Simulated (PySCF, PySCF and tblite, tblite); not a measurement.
**C₅H₉F₂O+: a scan of pyramidal angle**

Aim: follow energy and NMR parameters of C₅H₉F₂O+ (`C=C(F)[C@@H](F)[O+](C)C`) along pyramidal angle.

Programs: PySCF 2.14.0 with density-fitted response routines of our own, and tblite 0.8.0. All values are computed, except where a source is named. Atoms count from 0 throughout.

## (1) The molecule as given

17 atoms, charge 1, multiplicity 1; geometry from: force field or distance geometry start.

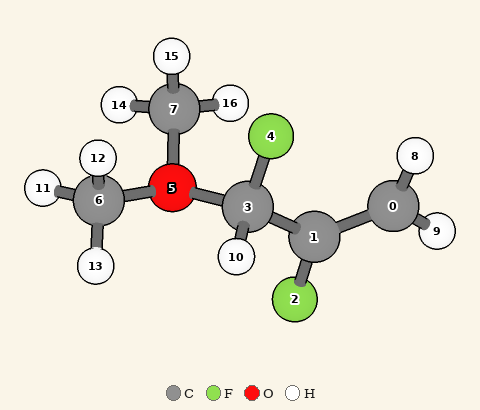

The starting geometry (carbon grey, fluorine green, oxygen red, hydrogen white), atoms numbered.

## (2) GFN2-xTB relaxation, start minimum

Job settings and geometry (Å):

```
{"job": {"xc": "GFN2-xTB", "basis": "xTB", "kind": "relax"}, "charge": 1, "multiplicity": 1}
C      2.718800     0.386900     0.061600
C      1.620500    -0.138800    -0.522800
F      1.614600    -0.203300    -1.861900
C      0.420800    -0.659400     0.209600
F      0.460700    -0.401100     1.559900
O     -0.774900    -0.086200    -0.306100
C     -1.902000    -0.930400    -0.203600
C     -1.013800     1.247900     0.142000
H      2.820200     0.471500     1.141700
H      3.533500     0.744000    -0.542500
H      0.397600    -1.757900     0.098500
H     -2.777200    -0.461900    -0.661900
H     -2.132800    -1.149800     0.859400
H     -1.712800    -1.871600    -0.736800
H     -1.837000     1.686500    -0.450400
H     -1.305100     1.256900     1.207800
H     -0.138200     1.878700    -0.004400
```

The run is started by

```
$ OMP_NUM_THREADS=1 python ens_run.py task.json out
```

One launch serves the whole session.

The log of the run:

```text
step      E/eV     max force
  0    -770.14423    3.121
  1    -770.26240    2.422
  2    -770.31362    0.612
  3    -770.33197    0.474
  4    -770.34970    0.281
  5    -770.35467    0.216
  6    -770.35941    0.134
  7    -770.36170    0.141
  8    -770.36401    0.136
  9    -770.36578    0.113
 10    -770.36699    0.100
 11    -770.36766    0.089
 12    -770.36828    0.076
 13    -770.36909    0.092
 14    -770.37010    0.078
 15    -770.37105    0.073
 16    -770.37181    0.072
 17    -770.37254    0.074
 18    -770.37343    0.073
 19    -770.37443    0.074
 20    -770.37529    0.074
 21    -770.37598    0.080
 22    -770.37676    0.080
 23    -770.37781    0.092
 24    -770.37902    0.084
 25    -770.38013    0.097
 26    -770.38103    0.100
 27    -770.38193    0.092
 28    -770.38297    0.089
 29    -770.38399    0.080
 30    -770.38484    0.074
 31    -770.38563    0.069
 32    -770.38653    0.074
 33    -770.38751    0.076
 34    -770.38848    0.079
 35    -770.38943    0.068
 36    -770.39040    0.094
 37    -770.39131    0.080
 38    -770.39196    0.055
 39    -770.39241    0.055
 40    -770.39284    0.065
 41    -770.39329    0.075
 42    -770.39367    0.049
 43    -770.39393    0.038
 44    -770.39415    0.038
 45    -770.39442    0.063
 46    -770.39477    0.066
 47    -770.39513    0.045
 48    -770.39544    0.046
 49    -770.39575    0.052
 50    -770.39609    0.070
 51    -770.39648    0.068
 52    -770.39692    0.066
 53    -770.39735    0.062
 54    -770.39775    0.045
 55    -770.39804    0.048
 56    -770.39825    0.039
 57    -770.39842    0.035
 58    -770.39861    0.028
 59    -770.39878    0.038
 60    -770.39891    0.027
 61    -770.39901    0.023
 62    -770.39912    0.026
 63    -770.39928    0.040
 64    -770.39948    0.045
 65    -770.39965    0.040
 66    -770.39976    0.018
 67    -770.39982    0.017
 68    -770.39985    0.017
 69    -770.39988    0.017
 70    -770.39994    0.021
 71    -770.40004    0.030
 72    -770.40016    0.028
 73    -770.40028    0.029
 74    -770.40042    0.031
 75    -770.40060    0.039
 76    -770.40082    0.054
 77    -770.40100    0.043
 78    -770.40109    0.018
 79    -770.40113    0.013
 80    -770.40117    0.019
 81    -770.40122    0.027
 82    -770.40127    0.022
 83    -770.40131    0.012
 84    -770.40132    0.017
 85    -770.40134    0.012
 86    -770.40136    0.012
 87    -770.40138    0.011
 88    -770.40140    0.009
 89    -770.40141    0.010
 90    -770.40142    0.009
 91    -770.40143    0.006
 92    -770.40143    0.005
 93    -770.40144    0.005
 94    -770.40144    0.007
 95    -770.40145    0.006
 96    -770.40145    0.008
 97    -770.40146    0.009
 98    -770.40148    0.014
 99    -770.40151    0.019
100    -770.40155    0.017
101    -770.40159    0.014
102    -770.40162    0.013
103    -770.40165    0.016
104    -770.40168    0.019
105    -770.40170    0.013
106    -770.40171    0.008
107    -770.40173    0.008
108    -770.40173    0.008
109    -770.40174    0.006
110    -770.40175    0.005
111    -770.40175    0.004
112    -770.40175    0.005
113    -770.40175    0.005
114    -770.40176    0.003
115    -770.40176    0.003
116    -770.40176    0.004
117    -770.40176    0.004
118    -770.40177    0.004
119    -770.40177    0.005
120    -770.40177    0.004
121    -770.40178    0.004
122    -770.40178    0.005
123    -770.40179    0.004
124    -770.40179    0.004
125    -770.40179    0.004
126    -770.40180    0.004
127    -770.40180    0.004
128    -770.40181    0.005
129    -770.40182    0.006
130    -770.40182    0.006
131    -770.40183    0.007
132    -770.40184    0.007
133    -770.40185    0.007
134    -770.40186    0.007
135    -770.40186    0.006
136    -770.40186    0.004
137    -770.40187    0.003
```

The energy fell by 0.258 eV, and the atoms moved 0.25 Å (root mean square).

## (3) Relaxed scan, pyramidal angle

Job settings and geometry (Å):

```
{"job": {"xc": "GFN2-xTB", "basis": "xTB", "coordinate": [["t", [7, 3, 6, 5], 0.3333333333333333], ["t", [3, 6, 7, 5], 0.3333333333333333], ["t", [6, 7, 3, 5], 0.3333333333333333]], "kind": "drive"}, "charge": 1, "multiplicity": 1}
C      2.646744     0.478579     0.211079
C      1.650131    -0.041483    -0.474808
F      1.589677    -0.023880    -1.817512
C      0.441771    -0.767306     0.076080
F      0.409199    -0.741261     1.419737
O     -0.789599    -0.154059    -0.410017
C     -1.964900    -0.926521    -0.048051
C     -0.919287     1.235554    -0.002676
H      2.662423     0.442801     1.285276
H      3.478895     0.935552    -0.295614
H      0.424218    -1.815794    -0.261621
H     -2.830607    -0.441693    -0.497159
H     -2.085174    -0.983345     1.035648
H     -1.863027    -1.926869    -0.468550
H     -1.811603     1.635759    -0.481510
H     -0.998126     1.324226     1.082578
H     -0.047735     1.781771    -0.362790
```

The log of the run:

```text
point  coordinate     E/eV
  0     31.000     -770.40182
  1     37.200     -770.33694
```

## (4) Relaxed scan, pyramidal angle

job is that of step 3.

The log of the run:

```text
point  coordinate     E/eV
  0     23.400     -770.34577
  1     12.700     -770.19539
  2      0.300     -770.09011
  3    -12.400     -770.17670
  4    -22.900     -770.29947
  5    -30.500     -770.32744
  6    -36.900     -770.24085
```

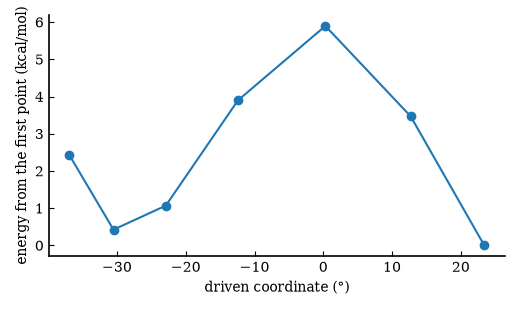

Energy along the scan.

## (5) Shieldings, coordinate held at -36.9: PBE0/pcSseg-1

Job settings and geometry (Å):

```
{"job": {"kind": "nmr", "xc": "PBE0", "basis": "pcSseg-1", "every": 1, "pop": false}, "charge": 1, "multiplicity": 1}
C      2.211316     0.565014    -0.551685
C      1.275372    -0.364573    -0.575128
F      0.974106    -1.055039    -1.691683
C      0.462614    -0.857056     0.594649
F      1.031931    -0.510812     1.755192
O     -0.926960    -0.317304     0.698692
C     -1.651335    -0.671668    -0.513227
C     -0.860884     1.135982     0.770604
H      2.451841     1.094132     0.353024
H      2.779917     0.790995    -1.437622
H      0.352505    -1.953512     0.568898
H     -1.233683    -0.198535    -1.400924
H     -2.684675    -0.350630    -0.378455
H     -1.638689    -1.756005    -0.628480
H     -0.422988     1.565777    -0.129941
H     -1.878482     1.501848     0.906316
H     -0.273418     1.408744     1.648189
```

The log of the run:

```text
coarse grid: 14272 points
cycle   1  E = -469.7542484250  dE =  1.383e+00  |g| = 7.790e-01  |ddm| = 3.438e+00
cycle   2  E = -469.5839335975  dE =  1.703e-01  |g| = 1.246e+00  |ddm| = 1.383e+00
cycle   3  E = -469.8703862443  dE = -2.865e-01  |g| = 9.812e-02  |ddm| = 8.805e-01
cycle   4  E = -469.8714977625  dE = -1.112e-03  |g| = 6.388e-02  |ddm| = 1.137e-01
cycle   5  E = -469.8722050473  dE = -7.073e-04  |g| = 1.345e-02  |ddm| = 4.834e-02
cycle   6  E = -469.8722328386  dE = -2.779e-05  |g| = 4.284e-03  |ddm| = 1.142e-02
cycle   7  E = -469.8722367756  dE = -3.937e-06  |g| = 4.989e-04  |ddm| = 3.596e-03
final grid: 138808 points
cycle   8  E = -469.9453380317  dE = -5.479e-05  |g| = 1.469e-02  |ddm| = 4.001e-02
cycle   9  E = -469.9452892875  dE =  4.874e-05  |g| = 2.264e-02  |ddm| = 1.915e-02
cycle  10  E = -469.9453774795  dE = -8.819e-05  |g| = 1.885e-03  |ddm| = 1.164e-02
cycle  11  E = -469.9453782340  dE = -7.545e-07  |g| = 3.818e-04  |ddm| = 1.509e-03
cycle  12  E = -469.9453782538  dE = -1.983e-08  |g| = 1.956e-04  |ddm| = 3.946e-04
cycle  13  E = -469.9453782600  dE = -6.217e-09  |g| = 3.992e-05  |ddm| = 1.366e-04
cycle  14  E = -469.9453782604  dE = -3.322e-10  |g| = 1.543e-05  |ddm| = 4.038e-05
converged SCF energy = -469.9453782604

GIAO shielding tensors (ppm)
atom      isotropic    diamagn.    paramagn.     s11        s22        s33       span
  0 C       63.205     256.663    -193.458    -51.734     67.805    173.543    225.277
  1 C       29.787     256.912    -227.125    -64.334     69.703     83.993    148.328
  2 F      270.834     476.138    -205.303    194.185    275.280    343.038    148.853
  3 C       63.818     244.457    -180.640     47.755     56.712     86.986     39.231
  4 F      312.122     472.744    -160.622    204.775    322.575    409.016    204.241
  5 O      262.871     399.333    -136.462    203.436    267.042    318.134    114.698
  6 C      112.695     250.153    -137.457     73.310     81.530    183.246    109.936
  7 C      117.667     251.901    -134.234     76.152     91.545    185.305    109.153
  8 H       25.172      30.660      -5.488     21.568     24.003     29.945      8.377
  9 H       24.710      27.678      -2.968     21.877     23.505     28.749      6.872
 10 H       24.967      28.872      -3.905     22.437     24.235     28.228      5.791
 11 H       27.514      30.827      -3.312     23.143     27.036     32.364      9.221
 12 H       26.967      28.129      -1.162     23.316     24.170     33.416     10.099
 13 H       27.100      28.859      -1.759     23.333     24.433     33.535     10.202
 14 H       27.470      31.955      -4.485     23.386     26.983     32.041      8.655
 15 H       27.058      28.890      -1.833     23.518     24.524     33.132      9.614
 16 H       26.872      30.081      -3.209     22.480     25.199     32.936     10.456
```

Run time: 26 s. Hardware: 1 thread of Arm Neoverse V1, shared host.

This run: HOMO -12.78 eV, LUMO -5.64 eV.

## (6) Shieldings, coordinate held at 0.3: PBE0/pcSseg-1

Job settings and geometry (Å):

```
{"job": {"kind": "nmr", "xc": "PBE0", "basis": "pcSseg-1", "every": 1, "pop": false}, "charge": 1, "multiplicity": 1}
C      2.685286     0.471788    -0.066293
C      1.553725    -0.025430    -0.519066
F      1.163075     0.077055    -1.804683
C      0.506392    -0.792905     0.258503
F      0.787406    -0.807941     1.576205
O     -0.788279    -0.181786     0.112116
C     -2.004146    -0.939031    -0.090860
C     -0.912203     1.261775     0.177784
H      2.960394     0.369828     0.968075
H      3.367695     0.976086    -0.728574
H      0.421361    -1.834018    -0.089908
H     -2.564065    -0.483413    -0.909264
H     -2.597436    -0.938457     0.826808
H     -1.751733    -1.963396    -0.359146
H     -0.867456     1.687130    -0.827224
H     -1.865270     1.500659     0.648675
H     -0.105180     1.657456     0.793690
```

The log of the run:

```text
coarse grid: 14272 points
cycle   1  E = -469.7683308722  dE =  1.377e+00  |g| = 7.562e-01  |ddm| = 3.422e+00
cycle   2  E = -469.6104547526  dE =  1.579e-01  |g| = 1.209e+00  |ddm| = 1.401e+00
cycle   3  E = -469.8788877483  dE = -2.684e-01  |g| = 1.008e-01  |ddm| = 8.817e-01
cycle   4  E = -469.8800969808  dE = -1.209e-03  |g| = 6.265e-02  |ddm| = 1.159e-01
cycle   5  E = -469.8807571460  dE = -6.602e-04  |g| = 1.260e-02  |ddm| = 4.725e-02
cycle   6  E = -469.8807831313  dE = -2.599e-05  |g| = 4.055e-03  |ddm| = 1.151e-02
cycle   7  E = -469.8807867396  dE = -3.608e-06  |g| = 4.806e-04  |ddm| = 3.347e-03
final grid: 138808 points
cycle   8  E = -469.9528330475  dE = -4.607e-05  |g| = 1.290e-02  |ddm| = 3.100e-02
cycle   9  E = -469.9528096360  dE =  2.341e-05  |g| = 1.783e-02  |ddm| = 1.576e-02
cycle  10  E = -469.9528634905  dE = -5.385e-05  |g| = 1.761e-03  |ddm| = 9.309e-03
cycle  11  E = -469.9528641280  dE = -6.376e-07  |g| = 3.388e-04  |ddm| = 1.449e-03
cycle  12  E = -469.9528641434  dE = -1.537e-08  |g| = 1.749e-04  |ddm| = 3.560e-04
cycle  13  E = -469.9528641489  dE = -5.458e-09  |g| = 3.117e-05  |ddm| = 1.273e-04
cycle  14  E = -469.9528641491  dE = -2.115e-10  |g| = 1.058e-05  |ddm| = 2.963e-05
converged SCF energy = -469.9528641491

GIAO shielding tensors (ppm)
atom      isotropic    diamagn.    paramagn.     s11        s22        s33       span
  0 C       70.400     256.430    -186.030    -39.955     76.178    174.977    214.932
  1 C       28.330     255.427    -227.097    -67.419     72.154     80.254    147.673
  2 F      293.849     476.904    -183.055    210.394    301.969    369.185    158.791
  3 C       64.937     243.638    -178.701     50.614     57.502     86.696     36.082
  4 F      320.967     473.584    -152.617    214.468    333.150    415.285    200.817
  5 O      284.800     407.551    -122.751    219.955    258.752    375.693    155.738
  6 C      109.485     245.395    -135.909     60.335     79.528    188.593    128.257
  7 C      118.244     249.956    -131.712     81.140     85.608    187.983    106.842
  8 H       25.422      30.049      -4.626     22.415     23.895     29.958      7.543
  9 H       25.089      27.326      -2.237     22.324     23.653     29.291      6.967
 10 H       25.172      29.524      -4.352     22.814     24.555     28.148      5.334
 11 H       26.720      28.042      -1.322     23.288     23.629     33.242      9.954
 12 H       26.529      27.617      -1.088     23.011     23.403     33.173     10.162
 13 H       26.919      28.259      -1.339     23.575     24.168     33.016      9.440
 14 H       26.932      30.261      -3.329     22.786     25.104     32.907     10.120
 15 H       27.259      29.274      -2.015     23.555     24.711     33.510      9.955
 16 H       26.577      30.755      -4.179     22.469     25.399     31.862      9.393
```

It took 25 s on 1 thread of Arm Neoverse V1, shared host.

This run: HOMO -12.46 eV, LUMO -5.18 eV.

## (7) Shieldings, coordinate held at 37.2: PBE0/pcSseg-1

Job settings and geometry (Å):

```
{"job": {"kind": "nmr", "xc": "PBE0", "basis": "pcSseg-1", "every": 1, "pop": false}, "charge": 1, "multiplicity": 1}
C      2.641772     0.472394     0.222944
C      1.654206    -0.039006    -0.482130
F      1.623341    -0.028095    -1.825361
C      0.426092    -0.749666     0.046054
F      0.343073    -0.686720     1.382525
O     -0.792290    -0.148122    -0.522423
C     -1.940696    -0.910470    -0.045794
C     -0.924340     1.213126    -0.010609
H      2.633570     0.442362     1.297324
H      3.489528     0.917251    -0.268221
H      0.424644    -1.806574    -0.265805
H     -2.838995    -0.445822    -0.451443
H     -1.986463    -0.927585     1.043361
H     -1.868423    -1.925954    -0.436954
H     -1.820758     1.645071    -0.454003
H     -0.997495     1.226137     1.076852
H     -0.059946     1.791863    -0.337575
```

The log of the run:

```text
coarse grid: 14272 points
cycle   1  E = -469.7609360499  dE =  1.391e+00  |g| = 7.712e-01  |ddm| = 3.438e+00
cycle   2  E = -469.6036976528  dE =  1.572e-01  |g| = 1.209e+00  |ddm| = 1.364e+00
cycle   3  E = -469.8750622928  dE = -2.714e-01  |g| = 1.111e-01  |ddm| = 8.580e-01
cycle   4  E = -469.8766383490  dE = -1.576e-03  |g| = 6.649e-02  |ddm| = 1.271e-01
cycle   5  E = -469.8774016569  dE = -7.633e-04  |g| = 1.411e-02  |ddm| = 4.999e-02
cycle   6  E = -469.8774320590  dE = -3.040e-05  |g| = 4.475e-03  |ddm| = 1.188e-02
cycle   7  E = -469.8774363172  dE = -4.258e-06  |g| = 3.706e-04  |ddm| = 3.632e-03
final grid: 138808 points
cycle   8  E = -469.9488576983  dE = -4.188e-05  |g| = 1.390e-02  |ddm| = 3.470e-02
cycle   9  E = -469.9488180959  dE =  3.960e-05  |g| = 2.091e-02  |ddm| = 1.724e-02
cycle  10  E = -469.9488927124  dE = -7.462e-05  |g| = 1.989e-03  |ddm| = 1.053e-02
cycle  11  E = -469.9488935475  dE = -8.352e-07  |g| = 3.892e-04  |ddm| = 1.644e-03
cycle  12  E = -469.9488935686  dE = -2.110e-08  |g| = 1.780e-04  |ddm| = 3.586e-04
cycle  13  E = -469.9488935744  dE = -5.754e-09  |g| = 3.990e-05  |ddm| = 1.339e-04
cycle  14  E = -469.9488935747  dE = -3.398e-10  |g| = 1.249e-05  |ddm| = 3.743e-05
converged SCF energy = -469.9488935747

GIAO shielding tensors (ppm)
atom      isotropic    diamagn.    paramagn.     s11        s22        s33       span
  0 C       70.759     257.499    -186.741    -40.240     77.881    174.635    214.874
  1 C       28.618     253.059    -224.442    -66.640     73.181     79.312    145.952
  2 F      290.051     474.927    -184.875    203.450    292.475    374.228    170.778
  3 C       66.365     248.382    -182.017     50.509     64.598     83.988     33.479
  4 F      343.071     475.513    -132.442    264.753    336.930    427.528    162.775
  5 O      258.732     400.191    -141.458    220.591    239.826    315.780     95.189
  6 C      110.791     247.761    -136.970     64.776     81.042    186.556    121.780
  7 C      116.026     251.624    -135.598     75.177     87.753    185.150    109.974
  8 H       25.506      30.780      -5.274     22.429     23.996     30.094      7.665
  9 H       25.097      27.010      -1.912     22.444     23.607     29.241      6.798
 10 H       25.128      29.778      -4.650     23.037     23.656     28.692      5.655
 11 H       26.839      27.619      -0.780     23.109     24.240     33.168     10.060
 12 H       26.824      29.243      -2.419     22.983     24.907     32.581      9.599
 13 H       26.983      27.923      -0.939     23.288     23.806     33.856     10.567
 14 H       27.126      29.334      -2.208     23.512     24.669     33.199      9.687
 15 H       27.266      31.343      -4.077     23.539     25.540     32.720      9.181
 16 H       26.708      30.542      -3.834     21.912     26.107     32.104     10.191
```

Wall time 24 s (1 thread of Arm Neoverse V1, shared host).

In short: HOMO -12.47 eV, LUMO -5.16 eV.

## (8) Shieldings, coordinate held at -22.9: PBE0/pcSseg-1

Job settings and geometry (Å):

```
{"job": {"kind": "nmr", "xc": "PBE0", "basis": "pcSseg-1", "every": 1, "pop": false}, "charge": 1, "multiplicity": 1}
C      2.566974     0.442693    -0.372177
C      1.393438    -0.123126    -0.556505
F      0.803808    -0.213711    -1.769098
C      0.506959    -0.767358     0.485318
F      0.958480    -0.530751     1.723155
O     -0.858379    -0.233355     0.486352
C     -1.815213    -0.864295    -0.396461
C     -0.957390     1.209583     0.570634
H      3.008892     0.501796     0.605863
H      3.118237     0.843271    -1.204903
H      0.414617    -1.855651     0.343158
H     -1.602398    -0.653691    -1.447040
H     -2.800137    -0.479793    -0.133560
H     -1.794342    -1.938670    -0.216270
H     -0.771537     1.684786    -0.395106
H     -1.962337     1.446286     0.917689
H     -0.235904     1.555060     1.310820
```

The log of the run:

```text
coarse grid: 14272 points
cycle   1  E = -469.7684274719  dE =  1.373e+00  |g| = 7.638e-01  |ddm| = 3.432e+00
cycle   2  E = -469.6058278900  dE =  1.626e-01  |g| = 1.218e+00  |ddm| = 1.407e+00
cycle   3  E = -469.8811084751  dE = -2.753e-01  |g| = 9.881e-02  |ddm| = 8.917e-01
cycle   4  E = -469.8822809595  dE = -1.172e-03  |g| = 6.161e-02  |ddm| = 1.127e-01
cycle   5  E = -469.8829230286  dE = -6.421e-04  |g| = 1.302e-02  |ddm| = 4.723e-02
cycle   6  E = -469.8829497594  dE = -2.673e-05  |g| = 4.186e-03  |ddm| = 1.162e-02
cycle   7  E = -469.8829535579  dE = -3.798e-06  |g| = 4.147e-04  |ddm| = 3.494e-03
final grid: 138808 points
cycle   8  E = -469.9549499747  dE = -4.707e-05  |g| = 1.352e-02  |ddm| = 3.334e-02
cycle   9  E = -469.9549195274  dE =  3.045e-05  |g| = 1.937e-02  |ddm| = 1.685e-02
cycle  10  E = -469.9549834497  dE = -6.392e-05  |g| = 1.816e-03  |ddm| = 9.961e-03
cycle  11  E = -469.9549841405  dE = -6.907e-07  |g| = 3.119e-04  |ddm| = 1.424e-03
cycle  12  E = -469.9549841523  dE = -1.178e-08  |g| = 1.773e-04  |ddm| = 3.389e-04
cycle  13  E = -469.9549841575  dE = -5.262e-09  |g| = 3.468e-05  |ddm| = 1.296e-04
cycle  14  E = -469.9549841578  dE = -2.606e-10  |g| = 1.198e-05  |ddm| = 3.389e-05
converged SCF energy = -469.9549841578

GIAO shielding tensors (ppm)
atom      isotropic    diamagn.    paramagn.     s11        s22        s33       span
  0 C       69.405     255.555    -186.150    -42.518     76.413    174.321    216.838
  1 C       27.921     255.945    -228.024    -65.569     68.302     81.031    146.600
  2 F      297.087     477.302    -180.215    222.461    302.325    366.476    144.014
  3 C       66.872     244.459    -177.587     51.831     58.727     90.060     38.229
  4 F      323.610     472.744    -149.134    221.252    331.537    418.039    196.787
  5 O      270.286     403.038    -132.752    202.346    257.406    351.104    148.758
  6 C      111.812     247.928    -136.116     71.582     76.812    187.041    115.459
  7 C      119.173     250.491    -131.317     83.938     87.765    185.816    101.878
  8 H       25.363      29.726      -4.363     22.325     23.853     29.911      7.586
  9 H       25.053      27.498      -2.445     22.176     23.652     29.329      7.153
 10 H       25.106      29.546      -4.439     22.273     24.849     28.197      5.924
 11 H       26.752      29.694      -2.942     22.372     25.646     32.239      9.867
 12 H       26.994      27.923      -0.929     23.331     24.055     33.596     10.265
 13 H       26.890      28.339      -1.449     23.587     23.760     33.322      9.735
 14 H       27.295      30.918      -3.622     23.309     25.722     32.856      9.547
 15 H       27.188      28.920      -1.732     23.418     24.592     33.555     10.137
 16 H       26.724      30.207      -3.483     22.543     25.175     32.454      9.911
```

Wall time 24 s (1 thread of Arm Neoverse V1, shared host).

Key values: HOMO -12.58 eV, LUMO -5.16 eV.

[end of part 1 of 4]
